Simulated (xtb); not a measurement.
Energy and gradient calculation, with input and output: C₂H₇BN (charge +1)

C₂H₇BN, charge +1, computed with GFN1-xTB (xtb 6.7.1).

The geometry is that of the parent species in another charge or spin state. The geometry comes from this level: GFN2-xTB.

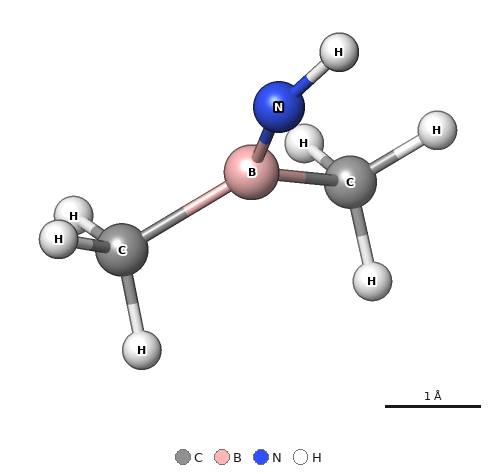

The structure as given in the input (ball-and-stick view, seen at an oblique angle).

Input file (coord):
```
$coord
     -1.047569677186      2.196825517139     -0.954122720324  c
     -0.237349601253     -0.738561661287     -0.384332499226  b
      1.724545164072     -1.001252489872      1.926084455264  c
     -1.133778982992     -2.618366723759     -1.713376882676  n
     -2.387328807762      2.322870249651     -2.497216381909  h
     -1.885889980593      2.986277502962      0.740659257286  h
      0.638651841079      3.259569695106     -1.429653402324  h
      0.890949175977     -0.279471596571      3.656884612808  h
      2.238399491880     -2.963827556602      2.215363730421  h
      3.429985197024      0.075721325814      1.548252613906  h
     -2.230613820247     -3.239803159842     -3.108523885964  h
$end
```

Command:
```bash
xtb coord --chrg 1 --gfn 1 --grad > out.txt 2> xtb.err
```

The program's output:
```
* xtb version 6.7.1
   ID    Z sym.   atoms
    1    6 c      1, 3
    2    5 b      2
    3    7 n      4
    4    1 h      5-11

           -------------------------------------------------
          |                Calculation Setup                |
           -------------------------------------------------

          program call               : xtb coord --chrg 1 --gfn 1 --grad
          coordinate file            : coord
          omp threads                :                     1

           -------------------------------------------------
          |                 G F N 1 - x T B                 |
           -------------------------------------------------

      * Hamiltonian:
        H0-scaling (s, p, d)           1.850000    2.250000    2.000000
        zeta-weighting                 0.000000
      * Dispersion:
        s8                             2.400000
        a1                             0.630000
        a2                             5.000000
        s9                             0.000000
      * Repulsion:
        kExp                           1.500000
        rExp                           1.000000
      * Coulomb:
        alpha                          2.000000
        third order                    atomic
        anisotropic                    false
      * Halogen bond correction:
        rad-scale                      1.300000
        damping                        0.440000

          ...................................................
          :                      SETUP                      :
          :.................................................:
          :  # basis functions                  30          :
          :  # atomic orbitals                  30          :
          :  # shells                           22          :
          :  # electrons                        22          :
          :  # halogen bonds                     0          :
          :  max. iterations                   250          :
          :  Hamiltonian                  GFN1-xTB          :
          :  restarted?                      false          :
          :  GBSA solvation                  false          :
          :  PC potential                    false          :
          :  electronic temp.          300.0000000     K    :
          :  accuracy                    1.0000000          :
          :  -> integral cutoff          0.2500000E+02      :
          :  -> integral neglect         0.1000000E-07      :
          :  -> SCF convergence          0.1000000E-05 Eh   :
          :  -> wf. convergence          0.2000000E-04 e    :
          :  Broyden damping             0.4000000          :
          :  net charge                          1          :
          :  unpaired electrons                  0          :
          ...................................................

 iter      E             dE          RMSdq      gap      omega  full diag
   1    -12.1502665 -0.121503E+02  0.779E+00    1.00       0.0  T
   2    -12.1345125  0.157540E-01  0.510E+00    1.68       1.0  T
   3    -12.1261544  0.835802E-02  0.444E+00    1.23       1.0  T
   4    -12.2540098 -0.127855E+00  0.720E-01    1.37       1.0  T
   5    -12.2582097 -0.419994E-02  0.956E-02    1.42       1.0  T
   6    -12.2582941 -0.844101E-04  0.371E-02    1.41       1.0  T
   7    -12.2583034 -0.929364E-05  0.143E-02    1.41       2.1  T
   8    -12.2583048 -0.140723E-05  0.480E-03    1.41       6.3  T
   9    -12.2583052 -0.339744E-06  0.648E-04    1.41      46.5  T
  10    -12.2583052 -0.597043E-08  0.178E-04    1.41     169.4  T
  11    -12.2583052 -0.385812E-09  0.107E-05    1.41    2817.6  T

   *** convergence criteria satisfied after 11 iterations ***

         #    Occupation            Energy/Eh            Energy/eV
      -------------------------------------------------------------
         1        2.0000           -0.9876234             -26.8746
       ...           ...                  ...                  ...
         5        2.0000           -0.7556600             -20.5626
         6        2.0000           -0.7556466             -20.5622
         7        2.0000           -0.7465435             -20.3145
         8        2.0000           -0.7271504             -19.7868
         9        2.0000           -0.7143064             -19.4373
        10        2.0000           -0.7027140             -19.1218
        11        2.0000           -0.6913370             -18.8122 (HOMO)
        12                         -0.6394323             -17.3998 (LUMO)
        13                         -0.4285592             -11.6617
        14                         -0.3463861              -9.4256
        15                         -0.3271491              -8.9022
        16                         -0.3114490              -8.4750
       ...                                ...                  ...
        30                          0.5669283              15.4269
      -------------------------------------------------------------
                  HL-Gap            0.0519047 Eh            1.4124 eV
             Fermi-level           -0.6653847 Eh          -18.1060 eV

 SCC (total)                   0 d,  0 h,  0 min,  0.005 sec
 SCC setup                      ...        0 min,  0.000 sec (  1.352%)
 Dispersion                     ...        0 min,  0.000 sec (  0.528%)
 classical contributions        ...        0 min,  0.000 sec (  0.252%)
 integral evaluation            ...        0 min,  0.001 sec ( 23.519%)
 iterations                     ...        0 min,  0.001 sec ( 27.048%)
 molecular gradient             ...        0 min,  0.002 sec ( 45.545%)
 printout                       ...        0 min,  0.000 sec (  1.648%)

         :::::::::::::::::::::::::::::::::::::::::::::::::::::
         ::                     SUMMARY                     ::
         :::::::::::::::::::::::::::::::::::::::::::::::::::::
         :: total energy             -12.066600884859 Eh    ::
         :: gradient norm              0.051897278913 Eh/a0 ::
         :: HOMO-LUMO gap              1.412398446338 eV    ::
         ::.................................................::
         :: SCC energy               -12.258305177590 Eh    ::
         :: -> electrostatic           0.114290928190 Eh    ::
         :: repulsion energy           0.194602577724 Eh    ::
         :: dispersion energy         -0.002898284992 Eh    ::
         :: halogen bond corr.         0.000000000000 Eh    ::
         :: add. restraining           0.000000000000 Eh    ::
         :: total charge               1.000000000000 e     ::
         :::::::::::::::::::::::::::::::::::::::::::::::::::::

           -------------------------------------------------
          |                Property Printout                |
           -------------------------------------------------

    * Orbital Energies and Occupations

         #    Occupation            Energy/Eh            Energy/eV
      -------------------------------------------------------------
         1        2.0000           -0.9876234             -26.8746
         2        2.0000           -0.8619437             -23.4547
         3        2.0000           -0.8424730             -22.9249
         4        2.0000           -0.8161806             -22.2094
         5        2.0000           -0.7556600             -20.5626
         6        2.0000           -0.7556466             -20.5622
         7        2.0000           -0.7465435             -20.3145
         8        2.0000           -0.7271504             -19.7868
         9        2.0000           -0.7143064             -19.4373
        10        2.0000           -0.7027140             -19.1218
        11        2.0000           -0.6913370             -18.8122 (HOMO)
        12                         -0.6394323             -17.3998 (LUMO)
        13                         -0.4285592             -11.6617
        14                         -0.3463861              -9.4256
        15                         -0.3271491              -8.9022
        16                         -0.3114490              -8.4750
        17                         -0.2798320              -7.6146
        18                         -0.2718494              -7.3974
        19                         -0.2499068              -6.8003
        20                         -0.2485330              -6.7629
        21                         -0.1264564              -3.4411
        22                         -0.0381493              -1.0381
       ...                                ...                  ...
        30                          0.5669283              15.4269
      -------------------------------------------------------------
                  HL-Gap            0.0519047 Eh            1.4124 eV
             Fermi-level           -0.6653847 Eh          -18.1060 eV

  Mulliken/CM5 charges         n(s)   n(p)   n(d)
     1c    -0.02246 -0.11410   1.072  2.951  0.000
     2b     0.36218  0.20985   0.939  1.699  0.000
     3c    -0.08491 -0.17213   1.057  3.028  0.000
     4n    -0.20386 -0.41668   1.533  3.670  0.000
     5h     0.10727  0.16543   0.893  0.000  0.000
     6h     0.11046  0.16772   0.890  0.000  0.000
     7h     0.11077  0.16803   0.889  0.000  0.000
     8h     0.09763  0.15465   0.902  0.000  0.000
     9h     0.11298  0.17160   0.887  0.000  0.000
    10h     0.09681  0.15380   0.903  0.000  0.000
    11h     0.31313  0.51183   0.687  0.000  0.000

Wiberg/Mayer (AO) data.
largest (>0.10) Wiberg bond orders for each atom

 ---------------------------------------------------------------------------
     #   Z sym  total        # sym  WBO       # sym  WBO       # sym  WBO
 ---------------------------------------------------------------------------
     1   6 c    3.909 --     5 h    0.973     6 h    0.959     7 h    0.959
                             2 b    0.666     4 n    0.275
     2   5 b    3.371 --     4 n    1.833     3 c    0.788     1 c    0.666
     3   6 c    3.957 --    10 h    0.963     8 h    0.962     9 h    0.956
                             2 b    0.788     4 n    0.214
     4   7 n    3.262 --     2 b    1.833    11 h    0.863     1 c    0.275
                             3 c    0.214
     5   1 h    0.988 --     1 c    0.973
     6   1 h    0.989 --     1 c    0.959
     7   1 h    0.989 --     1 c    0.959
     8   1 h    0.990 --     3 c    0.962
     9   1 h    0.987 --     3 c    0.956
    10   1 h    0.991 --     3 c    0.963
    11   1 h    0.901 --     4 n    0.863
 ---------------------------------------------------------------------------

Topologies differ in total number of bonds
Writing topology from bond orders to xtbtopo.mol

 dipole moment from electron density (au)
     X       Y       Z
  -0.5048  -0.1961  -0.6290  total (Debye):    2.110

           -------------------------------------------------
          | TOTAL ENERGY              -12.066600884859 Eh   |
          | GRADIENT NORM               0.051897278913 Eh/α |
          | HOMO-LUMO GAP               1.412398446338 eV   |
           -------------------------------------------------

------------------------------------------------------------------------
------------------------------------------------------------------------
 total:
 *  cpu-time:     0 d,  0 h,  0 min,  0.009 sec
 * ratio c/w:     1.000 speedup
 SCF:
 *  cpu-time:     0 d,  0 h,  0 min,  0.005 sec
 * ratio c/w:     1.000 speedup
```

Standard error:
```
normal termination of xtb
```

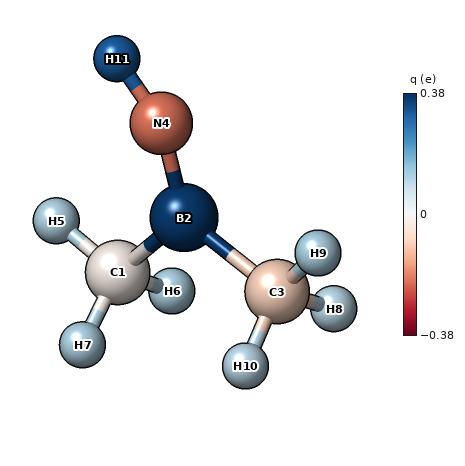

Mulliken charges, as the colour of each atom (ball-and-stick view, seen at a tilt; atoms are numbered from 1 in the order of the input). By element: C −0.08 to −0.02, B +0.36, N −0.20 and H +0.10 to +0.31 e.

Key numbers:

- outcome: converged
- electrons treated: 22
- total energy: −12.066601 hartree
- dispersion energy: −0.002898 hartree
- basis functions: 30
- largest force: 2.052 eV/Å
- HOMO: −18.81 eV
- LUMO: −17.40 eV
- hardware: 1 thread of Intel Xeon (Granite Rapids), 64 GiB of memory available, shared host
- peak memory: 0.07 GiB
